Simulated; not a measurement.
**CH5AlClNO: geometry relaxation (part 1 of 2)**

The run: geometry relaxation of CH5AlClNO. Method and program: RKS PBE-D4/def2-SVP.

The input holds or restrains some coordinates. It belongs to a series of runs on one base structure; here: pulled along the bonds that form and break, towards end B.

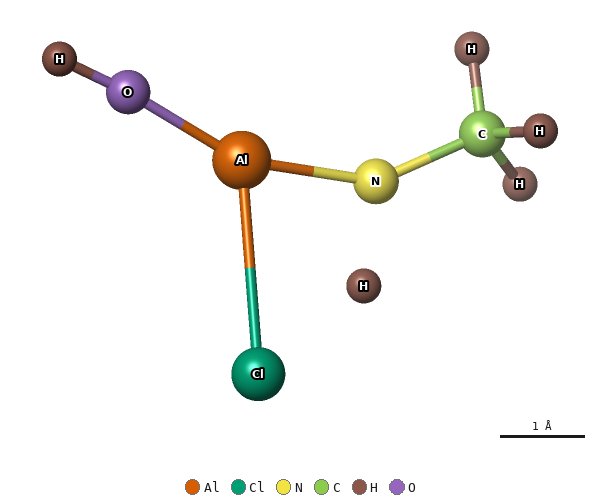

**Figure 1.** The starting structure (ball-and-stick view, seen at a tilt). Sticks mark near contacts.

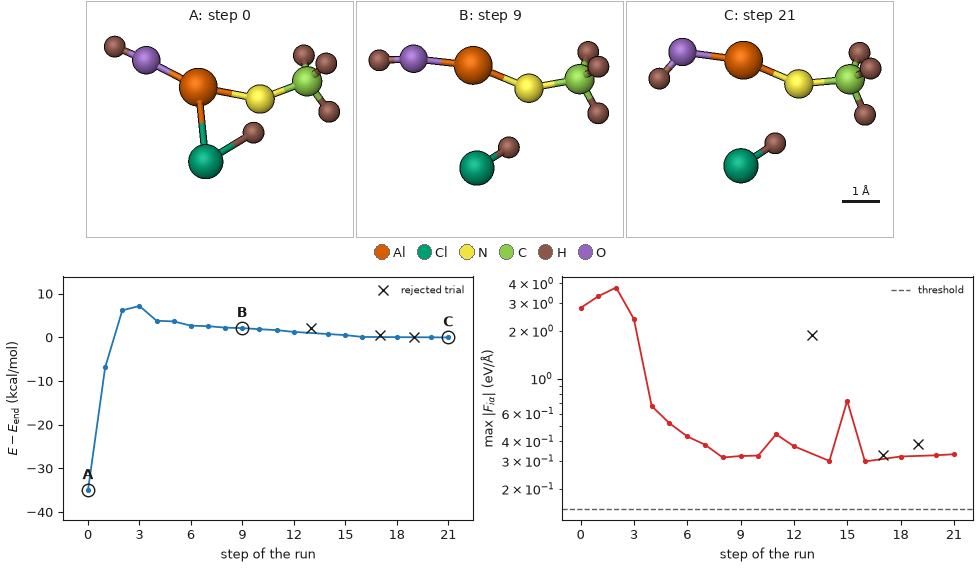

**Figure 2.** Frames of the restrained relaxation (ball-and-stick view, seen at a tilt) above the curves, on which the letters mark them (the first geometry is step 0 here and step 1 in the log).

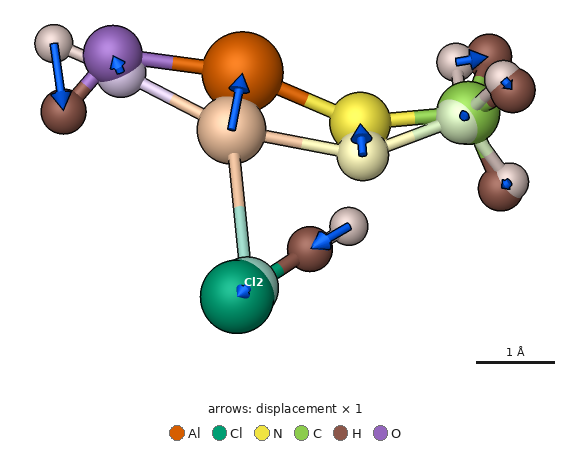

**Figure 3.** Start (faint) and end (solid) with the displacements as blue arrows, at true length (ball-and-stick view, seen at a tilt). The two geometries are laid on each other by the best rigid fit. After 21 geometry steps the energy has risen by 35.0 kcal/mol. Largest force component: 2.8 eV/Å at the start, 0.33 eV/Å at the end. The line search rejected the trial steps at points 13, 17, 19 (counted from 0) and went back. The atom that moves furthest after the best rigid fit is H10 (0.91 Å). Largest moves by element: H 0.91 Å, Al 0.80 Å, N 0.49 Å, O 0.26 Å, Cl 0.23 Å, C 0.12 Å. Among the contacts that change: Al1–Cl2 2.602 → 3.525 Å, Cl2–H5 1.760 → 1.327 Å, Al1–N3 1.746 → 1.672 Å, Al1–O6 1.633 → 1.702 Å. New bonds form: Cl2–H5 (1.76 → 1.33 Å). Among the angles that change: Al1–O6–H10 174.4° → 123.3°, N3–Al1–O6 157.6° → 164.1°, Al1–N3–C4 147.9° → 151.8°. (Atoms are counted from 1 in the order of the input.)

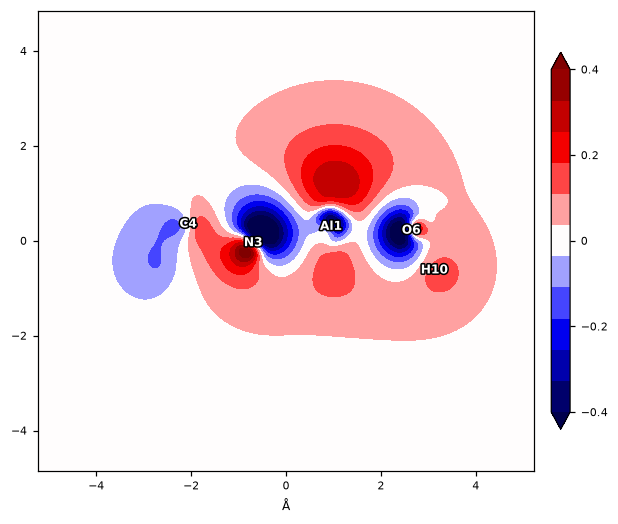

**Figure 4.** The LUMO on the plane of atoms Al1, N3 and C4 (values in Å⁻³ᐟ²; the overall sign is arbitrary). It lies mainly on Al1 (60 %), N3 (15 %) and O6 (10 %). Its energy is −2.91 eV.

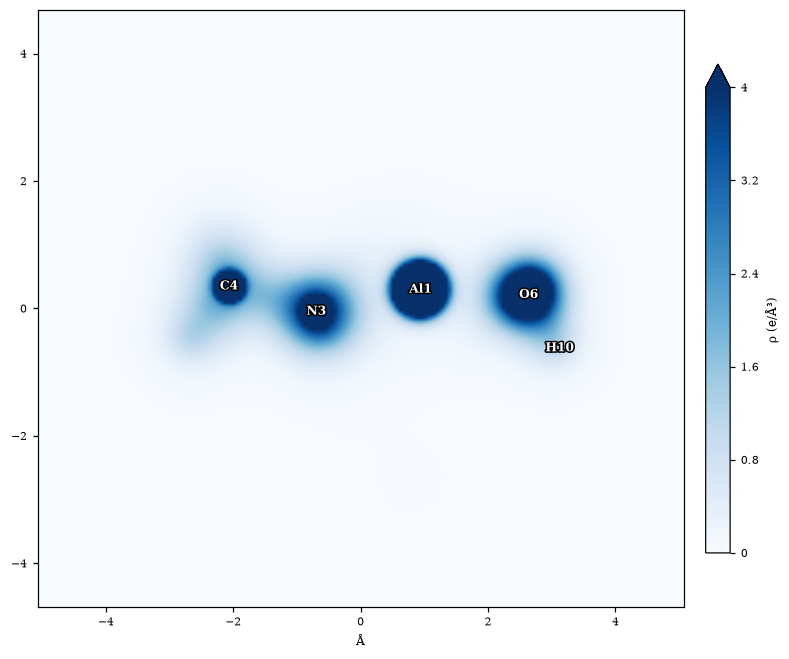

**Figure 5.** Total electron density on the plane of atoms Al1, N3 and C4. Atoms in the plane: Al, N, C, O and H. C–N (1.42 Å): ρ at the midpoint is about 2 e/Å³. Al–O (1.70 Å): ρ at the midpoint is about 0.84 e/Å³. O–H (0.97 Å): ρ at the midpoint is about 3.5 e/Å³, with its minimum of 2.2 e/Å³ about 0.8 Å from O.

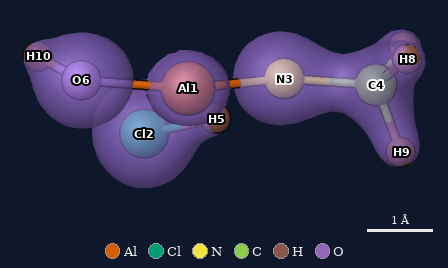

**Figure 6.** Isosurface of the total electron density at 1 e/Å³ (purple), seen from the side. At this value the surface falls into four separate pieces. It is pinched off along the Al···H (2.77 Å), Al–N (1.67 Å) and Al–O (1.70 Å) contacts. On the grid the lowest density along these lines, outside the cores, is 0.09 e/Å³ (Al···H, 2.77 Å), 1.8 e/Å³ (C–N, 1.42 Å), 0.79 e/Å³ (Al–N, 1.67 Å) and 0.71 e/Å³ (Al–O, 1.70 Å).

These pictures come from the run below.

### Input
```yaml
crystal:
  periodic: [false, false, false]
  atoms:
    - { symbol: Al, position_ang: [-0.8241, -0.7299, -0.656] }
    - { symbol: Cl, position_ang: [0.8424, -0.5079, -2.6418] }
    - { symbol: "N", position_ang: [0.2902, 0.4095, 0.0582] }
    - { symbol: C, position_ang: [0.8233, 1.0083, 1.2541] }
    - { symbol: H, position_ang: [1.0079, 0.2284, -1.0523] }
    - { symbol: O, position_ang: [-2.1433, -1.6867, -0.765] }
    - { symbol: H, position_ang: [1.1846, 2.014, 1.0194] }
    - { symbol: H, position_ang: [0.0463, 1.1016, 2.0151] }
    - { symbol: H, position_ang: [1.651, 0.4321, 1.6798] }
    - { symbol: H, position_ang: [-2.8782, -2.2693, -0.9116] }
basis:
  gaussian: { orbitals: def2-SVP }
hamiltonian:
  xc: pbe
  dispersion: d4
relax:
  f_tol: 0.15
  max_steps: 25
  restrain:
    - { distance: [4, 1], at: 1.33, k: 30.0 }
    - { distance: [0, 1], at: 3.53, k: 30.0 }
    - { distance: [4, 2], at: 2.32, k: 30.0 }
output:
  orbitals: {}
```

Command:
```bash
dft run input.yaml --threads 2 --pin off --max-ram 3072MiB --backend cpu --events-out ev --progress --plain --runs-dir out
```

### What the program printed
```
The last accepted step is kept in [file] (removed where the run ends without a failure and the disk answers)
Engine: dft, x86_64-unknown-linux-gnu
Functional definition: PBE
  parameter kappa = 0.804
  parameter beta = 0.06672455060314922
  exchange = pbe_x(kappa = kappa, mu = beta*pi^2/3)
  correlation = pbe_c(beta = beta)
1151 factors; their error is unknown
mean field evaluation 1: about -23735.1786 eV, gradient 9.1e1 eV
mean field evaluation 2: about -23642.0442 eV, gradient 1.9e2 eV
mean field evaluation 4: about -23751.5569 eV, gradient 2.5e1 eV
mean field evaluation 8: about -23752.8275 eV, gradient 1.7e-1 eV
mean field evaluation 16: about -23752.7716 eV, gradient 1.5e-3 eV
mean field -23752.77155932 eV, -872.8982545982 hartree, gradient 1.0e-5 eV, S^2 0.000000; 0 other end points of the search recorded, 0 dependent functions left out
the calculation of the forces begins
reference -23752.77159778 eV, -872.8982560115 hartree; 28, 28 occupied and 75, 75 virtual orbitals, 1151 factors
relax step   1: F+E_penalty+E_count = -23752.96888256 eV  Δ(F+E_penalty+E_count) = +0.000e0 eV  max|allowed force component| = 2.798e0 eV/Å  E_restraint = 30.25401496 eV  max|allowed force component, restraints' pulls added| = 3.344e1 eV/Å  Δτ_max = 0.0000 Å  (30 SCF iters, accepted)
  distance H 4 - Cl 1 = 1.7596 Å
  distance Al 0 - Cl 1 = 2.6019 Å
  distance H 4 - N 2 = 1.3346 Å
these checks for a lower state are left out or cut short: starts, cluster_reference, orbital_swaps, neighbouring_geometries, increment
1151 factors; their error is unknown
mean field -23751.53658250 eV, -872.8528700372 hartree, gradient 1.7e-5 eV, S^2 0.000000; 0 other end points of the search recorded, 0 dependent functions left out
[... from here on the field's lines of each further geometry are left out, up to the last ...]
relax step   2: F+E_penalty+E_count = -23751.74968918 eV  Δ(F+E_penalty+E_count) = +1.219e0 eV  max|allowed force component| = 3.319e0 eV/Å  E_restraint = 14.34049881 eV  max|allowed force component, restraints' pulls added| = 2.410e1 eV/Å  Δτ_max = 0.1949 Å  (37 SCF iters, accepted)
relax step   3: F+E_penalty+E_count = -23751.18201519 eV  Δ(F+E_penalty+E_count) = +5.677e-1 eV  max|allowed force component| = 3.766e0 eV/Å  E_restraint = 4.89812954 eV  max|allowed force component, restraints' pulls added| = 1.366e1 eV/Å  Δτ_max = 0.1949 Å  (36 SCF iters, accepted)
relax step   4: F+E_penalty+E_count = -23751.13908874 eV  Δ(F+E_penalty+E_count) = +4.293e-2 eV  max|allowed force component| = 2.380e0 eV/Å  E_restraint = 0.40715329 eV  max|allowed force component, restraints' pulls added| = 3.448e0 eV/Å  Δτ_max = 0.1967 Å  (36 SCF iters, accepted)
relax step   5: F+E_penalty+E_count = -23751.28573194 eV  Δ(F+E_penalty+E_count) = -1.466e-1 eV  max|allowed force component| = 6.696e-1 eV/Å  E_restraint = 0.00175935 eV  max|allowed force component, restraints' pulls added| = 4.435e-1 eV/Å  Δτ_max = 0.1918 Å  (32 SCF iters, accepted)
relax step   6: F+E_penalty+E_count = -23751.29241114 eV  Δ(F+E_penalty+E_count) = -6.679e-3 eV  max|allowed force component| = 5.215e-1 eV/Å  E_restraint = 0.00222662 eV  max|allowed force component, restraints' pulls added| = 8.039e-1 eV/Å  Δτ_max = 0.1950 Å  (31 SCF iters, accepted)
relax step   7: F+E_penalty+E_count = -23751.33442714 eV  Δ(F+E_penalty+E_count) = -4.202e-2 eV  max|allowed force component| = 4.299e-1 eV/Å  E_restraint = 0.00331515 eV  max|allowed force component, restraints' pulls added| = 2.328e-1 eV/Å  Δτ_max = 0.1896 Å  (37 SCF iters, accepted)
relax step   8: F+E_penalty+E_count = -23751.33989506 eV  Δ(F+E_penalty+E_count) = -5.468e-3 eV  max|allowed force component| = 3.810e-1 eV/Å  E_restraint = 0.00438769 eV  max|allowed force component, restraints' pulls added| = 3.893e-1 eV/Å  Δτ_max = 0.0728 Å  (29 SCF iters, accepted)
relax step   9: F+E_penalty+E_count = -23751.35416855 eV  Δ(F+E_penalty+E_count) = -1.427e-2 eV  max|allowed force component| = 3.163e-1 eV/Å  E_restraint = 0.00345794 eV  max|allowed force component, restraints' pulls added| = 1.624e-1 eV/Å  Δτ_max = 0.0981 Å  (30 SCF iters, accepted)
relax step  10: F+E_penalty+E_count = -23751.35877851 eV  Δ(F+E_penalty+E_count) = -4.610e-3 eV  max|allowed force component| = 3.230e-1 eV/Å  E_restraint = 0.00324835 eV  max|allowed force component, restraints' pulls added| = 3.230e-1 eV/Å  Δτ_max = 0.0396 Å  (31 SCF iters, accepted)
relax step  11: F+E_penalty+E_count = -23751.36961761 eV  Δ(F+E_penalty+E_count) = -1.084e-2 eV  max|allowed force component| = 3.253e-1 eV/Å  E_restraint = 0.00338653 eV  max|allowed force component, restraints' pulls added| = 2.614e-1 eV/Å  Δτ_max = 0.0489 Å  (32 SCF iters, accepted)
relax step  12: F+E_penalty+E_count = -23751.37887622 eV  Δ(F+E_penalty+E_count) = -9.259e-3 eV  max|allowed force component| = 4.437e-1 eV/Å  E_restraint = 0.00329538 eV  max|allowed force component, restraints' pulls added| = 4.437e-1 eV/Å  Δτ_max = 0.0727 Å  (31 SCF iters, accepted)
relax step  13: F+E_penalty+E_count = -23751.39646401 eV  Δ(F+E_penalty+E_count) = -1.759e-2 eV  max|allowed force component| = 3.729e-1 eV/Å  E_restraint = 0.00321625 eV  max|allowed force component, restraints' pulls added| = 3.385e-1 eV/Å  Δτ_max = 0.0591 Å  (31 SCF iters, accepted)
relax step  14: F+E_penalty+E_count = -23751.36216999 eV  Δ(F+E_penalty+E_count) = +3.429e-2 eV  max|allowed force component| = 1.894e0 eV/Å  E_restraint = 0.00314174 eV  max|allowed force component, restraints' pulls added| = 1.894e0 eV/Å  Δτ_max = 0.1953 Å  (37 SCF iters, rejected (line search))
relax step  15: F+E_penalty+E_count = -23751.41777311 eV  Δ(F+E_penalty+E_count) = -2.131e-2 eV  max|allowed force component| = 3.009e-1 eV/Å  E_restraint = 0.00293435 eV  max|allowed force component, restraints' pulls added| = 2.790e-1 eV/Å  Δτ_max = 0.0948 Å  (31 SCF iters, accepted)
relax step  16: F+E_penalty+E_count = -23751.42832246 eV  Δ(F+E_penalty+E_count) = -1.055e-2 eV  max|allowed force component| = 7.225e-1 eV/Å  E_restraint = 0.00282945 eV  max|allowed force component, restraints' pulls added| = 7.225e-1 eV/Å  Δτ_max = 0.0975 Å  (30 SCF iters, accepted)
relax step  17: F+E_penalty+E_count = -23751.44663437 eV  Δ(F+E_penalty+E_count) = -1.831e-2 eV  max|allowed force component| = 2.986e-1 eV/Å  E_restraint = 0.00306687 eV  max|allowed force component, restraints' pulls added| = 1.313e-1 eV/Å  Δτ_max = 0.1327 Å  (31 SCF iters, accepted)
relax step  18: F+E_penalty+E_count = -23751.43082242 eV  Δ(F+E_penalty+E_count) = +1.581e-2 eV  max|allowed force component| = 3.275e-1 eV/Å  E_restraint = 0.00023855 eV  max|allowed force component, restraints' pulls added| = 2.991e-1 eV/Å  Δτ_max = 0.1791 Å  (30 SCF iters, rejected (line search))
relax step  19: F+E_penalty+E_count = -23751.44874141 eV  Δ(F+E_penalty+E_count) = -2.107e-3 eV  max|allowed force component| = 3.208e-1 eV/Å  E_restraint = 0.00305320 eV  max|allowed force component, restraints' pulls added| = 1.773e-1 eV/Å  Δτ_max = 0.0873 Å  (30 SCF iters, accepted)
relax step  20: F+E_penalty+E_count = -23751.44683188 eV  Δ(F+E_penalty+E_count) = +1.910e-3 eV  max|allowed force component| = 3.825e-1 eV/Å  E_restraint = 0.00219652 eV  max|allowed force component, restraints' pulls added| = 3.658e-1 eV/Å  Δτ_max = 0.0823 Å  (31 SCF iters, rejected (line search))
relax step  21: F+E_penalty+E_count = -23751.45021714 eV  Δ(F+E_penalty+E_count) = -1.476e-3 eV  max|allowed force component| = 3.266e-1 eV/Å  E_restraint = 0.00286273 eV  max|allowed force component, restraints' pulls added| = 1.239e-1 eV/Å  Δτ_max = 0.0412 Å  (31 SCF iters, accepted)
the calculation of the forces begins
reference -23751.25115373 eV, -872.8423807234 hartree; 28, 28 occupied and 75, 75 virtual orbitals, 1151 factors
relax step  22: F+E_penalty+E_count = -23751.45150953 eV  Δ(F+E_penalty+E_count) = -1.292e-3 eV  max|allowed force component| = 3.316e-1 eV/Å  E_restraint = 0.00270816 eV  max|allowed force component, restraints' pulls added| = 1.031e-1 eV/Å  Δτ_max = 0.0490 Å  (31 SCF iters, accepted)
  distance H 4 - Cl 1 = 1.3272 Å
  distance Al 0 - Cl 1 = 3.5247 Å
  distance H 4 - N 2 = 2.3080 Å
1151 factors; their error is unknown
mean field evaluation 192: about -23751.2511 eV, gradient 1.7e-5 eV
mean field -23751.25111558 eV, -872.8423793214 hartree, gradient 2.2e-5 eV, S^2 0.000000; 1 other end points of the search recorded, 0 dependent functions left out
the calculation of the forces begins
reference -23751.25115373 eV, -872.8423807234 hartree; 28, 28 occupied and 75, 75 virtual orbitals, 1151 factors
Total energy: -23751.45154769 eV, -872.8497450654 hartree
Atom 0 at    -1.054538    -0.922022     0.084262 Å, force     0.099785     0.021443    -0.129794 eV/Å
Atom 1 at     0.887634    -0.610032    -2.840430 Å, force    -0.091093     0.032344     0.240395 eV/Å
Atom 2 at     0.004924     0.321219     0.442793 Å, force     0.145186    -0.055097    -0.331633 eV/Å
Atom 3 at     0.794418     1.072582     1.360378 Å, force     0.003329    -0.008361     0.007531 eV/Å
Atom 4 at     0.928727    -0.044659    -1.640364 Å, force    -0.154366     0.009715     0.220887 eV/Å
Atom 5 at    -2.200037    -1.930621    -0.667857 Å, force    -0.047928     0.008844    -0.103107 eV/Å
Atom 6 at     1.072445     2.054990     0.906786 Å, force    -0.000315     0.003276    -0.003495 eV/Å
Atom 7 at     0.276427     1.316023     2.317871 Å, force     0.000773     0.000335     0.000301 eV/Å
Atom 8 at     1.757240     0.577918     1.635957 Å, force    -0.001920     0.000908     0.001473 eV/Å
Atom 9 at    -2.467141    -1.835298    -1.599495 Å, force     0.046548    -0.013408     0.097443 eV/Å
Dipole moment:    -0.299065    -0.103349     0.096212 e Å
```

### Trajectory as extended XYZ (Å, eV, eV/Å), 22 frames, from step=1 to step=22
```
10
Properties=species:S:1:pos:R:3:forces:R:3 step=1 energy=-23752.96888
Al   -0.8241   -0.7299   -0.6560    2.0144   0.8263  -1.2078
Cl    0.8424   -0.5079   -2.6418   -1.1287  -0.5251   0.5752
N     0.2902    0.4095    0.0582    1.1101  -0.8907  -2.2772
C     0.8233    1.0083    1.2541   -0.3740  -0.2540  -0.8217
H     1.0079    0.2284   -1.0523   -1.3354   0.8200   2.7978
O    -2.1433   -1.6867   -0.7650   -0.3570  -0.1418   0.1518
H     1.1846    2.0140    1.0194    0.2684   0.5976   0.0719
H     0.0463    1.1016    2.0151   -0.3695   0.1012   0.5137
H     1.6510    0.4321    1.6798    0.4994  -0.2687   0.3136
H    -2.8782   -2.2693   -0.9116   -0.3278  -0.2648  -0.1173
10
Properties=species:S:1:pos:R:3:forces:R:3 step=2 energy=-23751.74969
Al   -0.9068   -0.7265   -0.5279    2.9822   1.9258  -0.0511
Cl    0.9672   -0.4610   -2.7129   -0.6988   0.0391   1.3080
N     0.2159    0.4156    0.1477    0.3393  -1.5485  -3.3192
C     0.8222    1.0133    1.2662   -0.4971  -0.0585   0.1348
H     1.0697    0.1798   -1.2307   -1.2291   0.0515   1.0119
O    -2.1681   -1.6961   -0.7491   -0.7017  -0.4540  -0.0789
H     1.1863    2.0190    1.0195    0.2424   0.5176   0.0179
H     0.0446    1.1047    2.0247   -0.1240   0.3599   0.9723
H     1.6549    0.4296    1.6821    0.4493  -0.2065   0.2692
H    -2.8857   -2.2783   -0.9198   -0.7625  -0.6265  -0.2649
```

Run time: the PBE-D4/def2-SVP relaxation behind this (10 atoms in its input) took 38 s (wall time) on 2 threads of AMD EPYC 7B13 (Zen 3), with a peak memory of 0.2 GiB. The host was shared, so the time is rough. The program was a development build.
